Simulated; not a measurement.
BH₅SO₃: several calculations on one system

Part 1: Relaxation

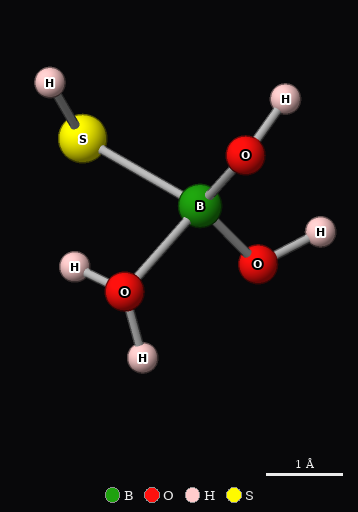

Starting structure of BH₅SO₃ (started from a transition state, displaced along its imaginary mode). The picture is a ball-and-stick view, seen face on.

The calculation used RKS PBE0-D4/def2-TZVP.

Input file:
```yaml
crystal:
  periodic: [false, false, false]
  atoms:
    - {symbol: B, position_ang: [-0.200508, -0.100338, -0.183879]}
    - {symbol: O, position_ang: [1.118128, 0.904831, -0.234544]}
    - {symbol: O, position_ang: [0.117589, -1.080750, -1.140698]}
    - {symbol: O, position_ang: [-1.307337, 0.755120, -0.355933]}
    - {symbol: H, position_ang: [1.359113, 0.602413, 0.529781]}
    - {symbol: S, position_ang: [0.250513, -0.702827, 1.676057]}
    - {symbol: H, position_ang: [1.718076, 0.590225, -0.927330]}
    - {symbol: H, position_ang: [-0.650971, -1.569962, -1.461764]}
    - {symbol: H, position_ang: [-2.125484, 0.253366, -0.242217]}
    - {symbol: H, position_ang: [-0.279119, 0.347923, 2.340426]}
basis:
  gaussian: {orbitals: def2-TZVP}
hamiltonian: {xc: pbe0, dispersion: d4}
relax: {f_tol: 0.005, max_steps: 200}
```

Run as
```bash
dft run in.yaml --threads 4 --pin off --events-out ev --progress --plain --max-ram 9574MiB
```

### Where does the relaxation end?

The largest move after the best rigid fit is that of O2, 1.45 Å. By element the largest moves are O 1.45 Å, H 1.12 Å, B 0.67 Å, S 0.42 Å. Some distances before and after: B1–O2 1.659 → 3.582 Å, H5–S6 2.061 → 3.107 Å, O2–S6 2.643 → 3.668 Å, B1–S6 2.006 → 1.828 Å. Bonds break, among them: B1–O2 (1.66 → 3.58 Å). Bond angles that change, for instance: O4–B1–S6 118.2° → 126.2°, H5–O2–H7 110.4° → 104.1°, B1–O4–H9 109.6° → 115.8°. The energy falls by 27.9 kcal/mol in 46 accepted moves (53 points after the start). Largest force component: 8.4 eV/Å at the start, 0.0037 eV/Å at the end. The line search rejected the trial steps at points 8, 14, 22, 28, 30, 31, 34 of the run, counted from 0. The run took 2.2 min on 4 threads of Arm Neoverse V1, with other jobs on the host.

The structure at the end:

```xyz
10

B    -0.7582   -0.4212    0.0128
O     2.5030    0.8919   -0.6730
O     0.0686   -0.8712   -0.9720
O    -2.0293   -0.0612   -0.3077
H     2.3379    1.0778    0.2543
S    -0.0103   -0.3728    1.6805
H     1.8693    0.1993   -0.8899
H    -0.3667   -0.8958   -1.8297
H    -2.5781    0.2246    0.4233
H    -1.0362    0.2286    2.3014
```

After the run, drawn alike:

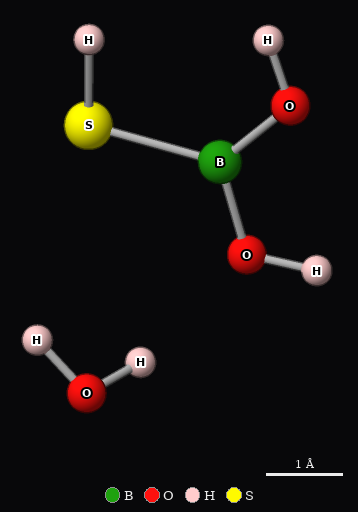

Part 2: Relaxation

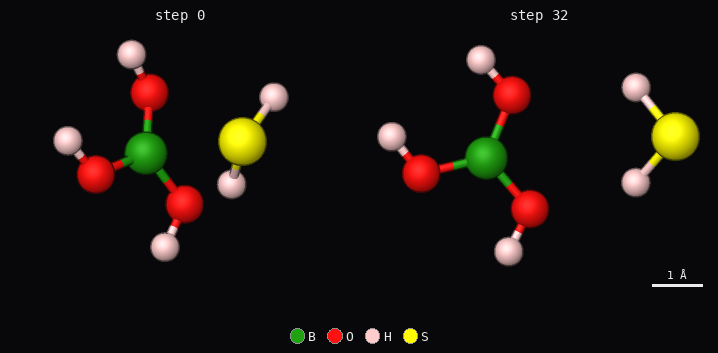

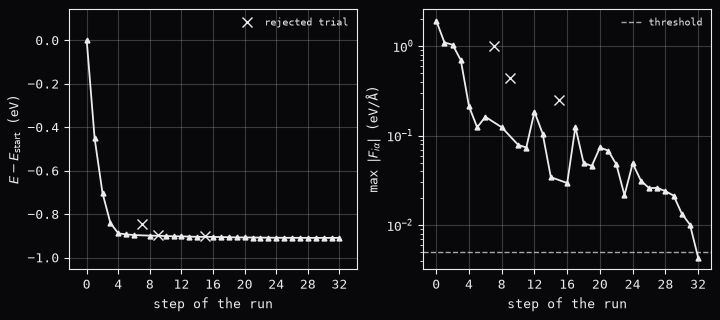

First and last geometry of a relaxation of BH$_{5}$SO$_{3}$ (started from a transition state, displaced along its imaginary mode), with the history of the run. A ball-and-stick model, seen face on.

All numbers below come from an electronic-structure code, RKS PBE0-D4/def2-TZVP.

The input:
```yaml
crystal:
  periodic: [false, false, false]
  atoms:
    - {symbol: B, position_ang: [-0.106893, 0.128802, -0.548142]}
    - {symbol: O, position_ang: [1.023608, 0.917494, -0.402471]}
    - {symbol: O, position_ang: [0.104793, -1.038285, -1.260814]}
    - {symbol: O, position_ang: [-1.320087, 0.757186, -0.317059]}
    - {symbol: H, position_ang: [1.089226, 0.267388, 0.948014]}
    - {symbol: S, position_ang: [0.483656, -0.585151, 1.789466]}
    - {symbol: H, position_ang: [1.744327, 0.573361, -0.958013]}
    - {symbol: H, position_ang: [-0.652646, -1.616899, -1.384609]}
    - {symbol: H, position_ang: [-2.096029, 0.218738, -0.220509]}
    - {symbol: H, position_ang: [-0.269955, 0.377367, 2.354037]}
basis:
  gaussian: {orbitals: def2-TZVP}
hamiltonian: {xc: pbe0, dispersion: d4}
relax: {f_tol: 0.005, max_steps: 200}
```

Launched with:
```bash
dft run in.yaml --threads 4 --pin off --events-out ev --progress --plain --max-ram 9574MiB
```

Question: What do the curves and the structures tell?

Answer: It converged. Over 29 accepted moves (32 points after the start) the energy falls by 0.909 eV. Largest force component: 1.9 eV/Å at the start, 0.0043 eV/Å at the end. The line search rejected the trial steps at points 7, 9, 15 of the run, counted from 0. The largest move after the best rigid fit is that of S6, 1.52 Å. By element the largest moves are S 1.52 Å, H 1.06 Å, O 0.87 Å, B 0.39 Å. Among the contacts that change: B1–S6 2.515 → 4.019 Å, O2–H5 1.500 → 2.364 Å, B1–O2 1.386 → 1.363 Å, B1–O4 1.386 → 1.367 Å. Among the angles between lasting bonds that change: O2–B1–O3 114.2° → 118.2°, B1–O4–H9 118.4° → 115.4°, H5–S6–H10 93.5° → 90.9°. Among other motions, groups turn about B1–O4 by about 25°.

```csv
step,"E − E(0), eV","largest force component, eV/Å",note
0,0.0000,1.9302,
1,-0.4510,1.0982,
2,-0.7029,1.0371,
3,-0.8410,0.6986,
4,-0.8883,0.2127,
5,-0.8931,0.1237,
6,-0.8963,0.1624,
7,-0.8449,0.9934,rejected
8,-0.8989,0.1241,
9,-0.8963,0.4384,rejected
10,-0.9008,0.0790,
11,-0.9018,0.0737,
12,-0.9021,0.1847,
13,-0.9034,0.1055,
15,-0.9026,0.2500,rejected
16,-0.9047,0.0296,
17,-0.9054,0.1250,
18,-0.9062,0.0498,
19,-0.9069,0.0458,
20,-0.9073,0.0738,
22,-0.9079,0.0478,
23,-0.9083,0.0216,
24,-0.9086,0.0491,
25,-0.9088,0.0315,
26,-0.9089,0.0259,
27,-0.9090,0.0261,
29,-0.9091,0.0214,
30,-0.9091,0.0135,
31,-0.9092,0.0101,
32,-0.9092,0.0043,
```

Part 3: Reaction

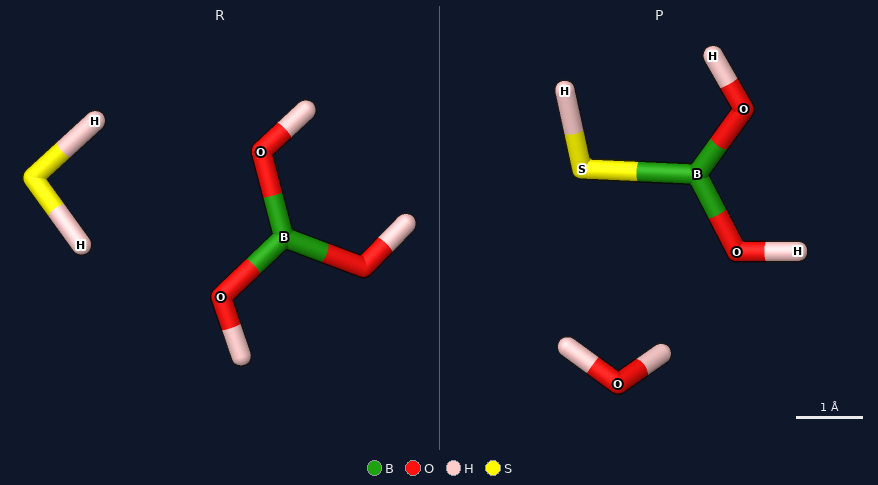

Reactant (R) and product (P) of one elementary step of BH5SO3. The picture is a stick view, seen face on.

Stationary points at PBE0-D4/def2-TZVP, single-point energies with CCSD(T)/CBS, CCSD(T), PBE-QIDH, B2PLYP, CAM-B3LYP-D4, RPA@PBE (def2-TZVPP where no basis is named). The energies are electronic, without zero-point or thermal terms, and both ends are the minima reached downhill from the saddle, with any fragments still in contact. CCSD(T)/CBS stands for a frozen-core estimate: MP2 correlation extrapolated from def2-TZVPP and def2-QZVPP, CCSD(T) minus MP2 from the smaller set.

What is the transition state like, and how high is the barrier?

Counted by bonded pieces, R holds BH₃O₃ + H₂S and P holds BH₃SO₂ + H₂O. From R over the saddle to P, bonds form: B–S (4.02 → 2.26 → 1.83 Å), H–O (2.36 → 1.17 → 0.96 Å). Bonds break: B–O (1.36 → 1.52 → 3.58 Å), H–S (1.34 → 1.70 → 3.11 Å). The saddle has one imaginary mode, 955i cm⁻¹. With CCSD(T)/CBS the barrier is 1.57 eV from R and 1.08 eV from P, and P lies 0.49 eV above R.

```csv
level,barrier from R (eV),barrier from P (eV),P less R (eV)
CCSD(T)/CBS,1.57,1.08,0.49
CCSD(T),1.58,1.06,0.52
PBE-QIDH,1.45,0.96,0.49
B2PLYP,1.60,1.06,0.54
CAM-B3LYP-D4,1.59,1.02,0.58
RPA@PBE,1.59,1.06,0.53
```

Against CCSD(T)/CBS, CCSD(T) comes closest on the barrier from R (+0.01 eV) and PBE-QIDH misses most (−0.12 eV).

The saddle point in the same view, with dashed sticks for the bonds that form or break:

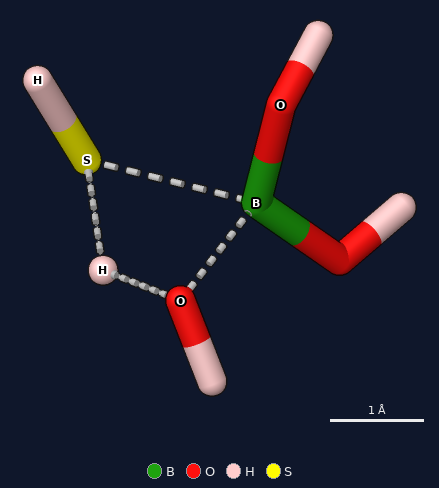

Limits of the set-up: the start holds two separate molecules, 2.4 Å apart at their closest, whose relative position is a soft coordinate.
